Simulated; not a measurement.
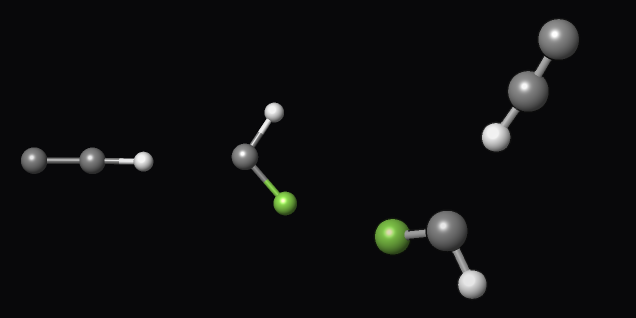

Both panels show the same species. Colours: carbon grey, fluorine green, hydrogen white.

State: neutral, doublet. The computed structure is the end point of a PBE-D4/def2-SVP optimisation. No frequency run is at hand to confirm it as a minimum.

Identify the structure.

It has 6 atoms: 3 carbon, 2 hydrogen and 1 fluorine (C₃H₂F). Judged by distances it falls into 2 fragments: CHF, C2H. It is an open-shell species. Coordination, clear cases only: 1 C bent.

Cost: the run behind this (6 atoms in its input) took 2.1 min of wall time on 2 threads of Arm Neoverse V1. The host was shared, and the program was a development build.
